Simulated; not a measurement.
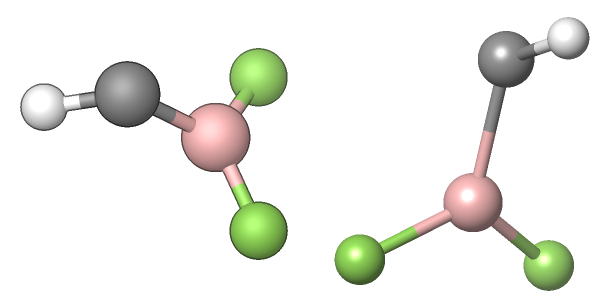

The picture comes from a calculation with the program.

Both panels show the same species. Colours: fluorine green, boron pink, carbon grey, hydrogen white.

Question: Which formula does it have?

Answer: CHBF₂, 5 atoms: 1 carbon, 1 hydrogen, 1 boron and 2 fluorine.

Question: How many bonds of each kind are drawn?

Answer: 2 B–F, 1 C–H, 1 C–B. Sticks follow a distance rule.

Question: How many atoms are distinct by symmetry?

Answer: 4: 2 F, 1 B, 1 C, 1 H.

Time and hardware: the PBE0-D4/def2-TZVP run behind this (5 atoms in its input) took 11 s on 2 threads of Intel Xeon Platinum 8488C. The host was shared, so the time is rough. The program was a development build.
